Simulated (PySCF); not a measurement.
# Two runs on C$_{5}$H$_{11}$Al

System: C$_{5}$H$_{11}$Al, SMILES [CH3][Al]1[CH2]CC[CH2]1.
Method of run 1: GIAO PBE0/pcSseg-1 NMR shielding, non-relativistic, IEF-PCM water (PySCF 2.14.0).

The geometry comes from this level: PBE0-D3(BJ)/def2-SVP. Text and figures count atoms from 1; the logs count them from 0 in places.

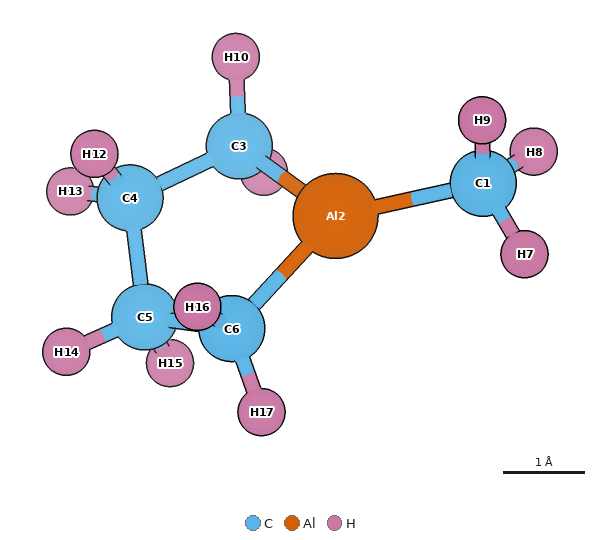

**Figure 1.** The input geometry (ball-and-stick view, seen at a tilt; atoms are numbered from 1 in the order of the input). Sticks mark near contacts. Bond lengths as drawn: Al–C 1.96 to 1.97 Å, C–C 1.54 Å and C–H 1.10 to 1.11 Å.

Input, run 1:
```
{"job": {"kind": "nmr", "xc": "PBE0", "basis": "pcSseg-1", "solvent": "water", "pop": false}, "charge": 0, "multiplicity": 1}
C      2.689030     0.019244     1.124204
Al     0.879260    -0.006834     0.377563
C      0.147403    -0.783403    -1.280706
C     -1.226168    -0.089234    -1.342563
C     -1.824209     0.077742     0.064723
C     -0.822287     0.761179     1.014870
H      2.693705     0.172665     2.215362
H      3.248131    -0.904923     0.903911
H      3.268922     0.849797     0.682941
H      0.722812    -0.679379    -2.214192
H      0.011180    -1.873331    -1.131516
H     -1.105618     0.916086    -1.788713
H     -1.936757    -0.624070    -1.996910
H     -2.784922     0.618988     0.006623
H     -2.069369    -0.927090     0.457214
H     -0.818302     1.854901     0.837372
H     -1.084775     0.633085     2.077125
```

The first line tells a small driver script what to run in PySCF; the rest is the geometry in Å.

Launched with:
```bash
OMP_NUM_THREADS=1 python <driver script> task.json out
```

Hardware: 1 CPU thread, shared host.

Output (run 1):
```
coarse grid: 13880 points
cycle   1  E = -439.0739246432  dE =  3.189e-01  |g| = 5.712e-01  |ddm| = 3.538e+00
cycle   2  E = -439.0413284377  dE =  3.260e-02  |g| = 6.723e-01  |ddm| = 1.057e+00
cycle   3  E = -439.1623787354  dE = -1.211e-01  |g| = 3.869e-02  |ddm| = 6.069e-01
cycle   4  E = -439.1626296827  dE = -2.509e-04  |g| = 2.147e-02  |ddm| = 5.062e-02
cycle   5  E = -439.1627459978  dE = -1.163e-04  |g| = 4.140e-03  |ddm| = 2.001e-02
cycle   6  E = -439.1627504150  dE = -4.417e-06  |g| = 5.259e-04  |ddm| = 3.993e-03
final grid: 127024 points
cycle   7  E = -439.1980796881  dE = -2.582e-05  |g| = 8.220e-03  |ddm| = 2.269e-02
cycle   8  E = -439.1980714824  dE =  8.206e-06  |g| = 1.001e-02  |ddm| = 1.504e-02
cycle   9  E = -439.1980975815  dE = -2.610e-05  |g| = 3.767e-04  |ddm| = 8.221e-03
cycle  10  E = -439.1980976055  dE = -2.396e-08  |g| = 1.697e-04  |ddm| = 4.259e-04
cycle  11  E = -439.1980976130  dE = -7.501e-09  |g| = 3.078e-05  |ddm| = 1.553e-04
cycle  12  E = -439.1980976132  dE = -2.187e-10  |g| = 4.377e-06  |ddm| = 3.332e-05
converged SCF energy = -439.1980976132

GIAO shielding tensors (ppm)
atom      isotropic    diamagn.    paramagn.     s11        s22        s33       span
  0 C      195.550     252.323     -56.773    186.094    195.516    205.041     18.947
  1 Al     248.297     797.242    -548.946    192.642    257.797    294.452    101.810
  2 C      175.657     251.867     -76.210    161.425    172.801    192.746     31.321
  3 C      154.905     246.799     -91.894    142.203    155.211    167.300     25.098
  4 C      155.072     246.753     -91.681    142.308    155.409    167.497     25.189
  5 C      175.821     251.837     -76.015    161.648    173.204    192.613     30.965
  6 H       31.311      29.204       2.108     26.670     28.827     38.438     11.768
  7 H       31.373      29.165       2.208     26.934     28.711     38.474     11.541
  8 H       31.605      29.179       2.426     27.531     28.355     38.928     11.396
  9 H       30.949      30.844       0.105     26.396     28.831     37.619     11.224
 10 H       31.575      31.069       0.506     26.940     29.094     38.689     11.749
 11 H       30.230      30.809      -0.578     25.589     28.597     36.505     10.917
 12 H       29.208      29.514      -0.306     23.729     27.737     36.156     12.427
 13 H       29.206      29.501      -0.295     23.718     27.746     36.153     12.434
 14 H       30.216      30.767      -0.550     25.522     28.620     36.506     10.984
 15 H       31.543      31.063       0.480     26.922     29.056     38.651     11.729
 16 H       30.953      30.835       0.118     26.339     28.844     37.677     11.338
```

The input of run 2 differs as follows (lines with − go, lines with + come):
```diff
-"solvent": "water"
-"pop": false
+"solvent": "methanol"
+"pop": true
```

How does run 2 compare with run 1?

The total energy of run 2 is 0.09 kcal/mol higher: the change of the electrostatic solvation energy at this fixed geometry, without cavity or dispersion terms. Of all shieldings, the largest change is that of Al2, by −0.6 ppm. The number of SCF iterations is the same.

Output (run 2):
```
coarse grid: 13880 points
cycle   1  E = -439.0737351128  dE =  3.191e-01  |g| = 5.714e-01  |ddm| = 3.538e+00
cycle   2  E = -439.0409598783  dE =  3.278e-02  |g| = 6.730e-01  |ddm| = 1.058e+00
cycle   3  E = -439.1622336597  dE = -1.213e-01  |g| = 3.896e-02  |ddm| = 6.079e-01
cycle   4  E = -439.1624891404  dE = -2.555e-04  |g| = 2.153e-02  |ddm| = 5.101e-02
cycle   5  E = -439.1626061208  dE = -1.170e-04  |g| = 4.159e-03  |ddm| = 2.007e-02
cycle   6  E = -439.1626105808  dE = -4.460e-06  |g| = 5.309e-04  |ddm| = 4.022e-03
final grid: 127024 points
cycle   7  E = -439.1979398407  dE = -2.580e-05  |g| = 8.223e-03  |ddm| = 2.269e-02
cycle   8  E = -439.1979315909  dE =  8.250e-06  |g| = 1.002e-02  |ddm| = 1.506e-02
cycle   9  E = -439.1979577454  dE = -2.615e-05  |g| = 3.794e-04  |ddm| = 8.237e-03
cycle  10  E = -439.1979577699  dE = -2.441e-08  |g| = 1.703e-04  |ddm| = 4.288e-04
cycle  11  E = -439.1979577774  dE = -7.562e-09  |g| = 3.070e-05  |ddm| = 1.557e-04
cycle  12  E = -439.1979577776  dE = -2.132e-10  |g| = 4.405e-06  |ddm| = 3.296e-05
converged SCF energy = -439.1979577776

GIAO shielding tensors (ppm)
atom      isotropic    diamagn.    paramagn.     s11        s22        s33       span
  0 C      195.486     252.324     -56.838    185.981    195.469    205.009     19.028
  1 Al     247.669     797.261    -549.592    191.843    256.759    294.405    102.562
  2 C      175.586     251.859     -76.273    161.365    172.694    192.701     31.336
  3 C      154.876     246.802     -91.926    142.194    155.158    167.274     25.080
  4 C      155.043     246.755     -91.712    142.299    155.357    167.472     25.172
  5 C      175.751     251.829     -76.078    161.589    173.097    192.568     30.980
  6 H       31.306      29.200       2.107     26.666     28.822     38.431     11.764
  7 H       31.369      29.161       2.207     26.931     28.706     38.468     11.537
  8 H       31.605      29.177       2.428     27.536     28.354     38.925     11.389
  9 H       30.942      30.838       0.104     26.389     28.826     37.611     11.221
 10 H       31.575      31.065       0.510     26.940     29.097     38.688     11.749
 11 H       30.234      30.810      -0.576     25.592     28.601     36.508     10.916
 12 H       29.203      29.508      -0.306     23.727     27.730     36.151     12.424
 13 H       29.201      29.496      -0.295     23.716     27.739     36.147     12.431
 14 H       30.219      30.767      -0.548     25.525     28.624     36.509     10.984
 15 H       31.543      31.059       0.484     26.921     29.058     38.649     11.728
 16 H       30.947      30.830       0.117     26.333     28.840     37.669     11.336
```

The two runs side by side:

| quantity | run 1 | run 2 |
| --- | --- | --- |
| outcome | converged | converged |
| total energy (hartree) | −439.198098 | −439.197958 |
| HOMO (eV) | −6.67 | −6.67 |
| LUMO (eV) | −0.08 | −0.10 |
| dipole moment (D) | 0.97 | 0.97 |
| shielding of C1 (ppm) | 195.6 | 195.5 |
| shielding of Al2 (ppm) | 248.3 | 247.7 |
| shielding of C3 (ppm) | 175.7 | 175.6 |
| shielding of C4 (ppm) | 154.9 | 154.9 |
| shielding of C5 (ppm) | 155.1 | 155.0 |
| shielding of C6 (ppm) | 175.8 | 175.8 |
| shielding of H10 (ppm) | 30.9 | 30.9 |
| SCF iterations | 12 | 12 |
| basis functions | 164 | 164 |
| wall time (shared host) | 59 s | 63 s |

Hardware for the timed runs behind this: one thread of Intel Xeon at 2.5 GHz. The machines were shared with other jobs.
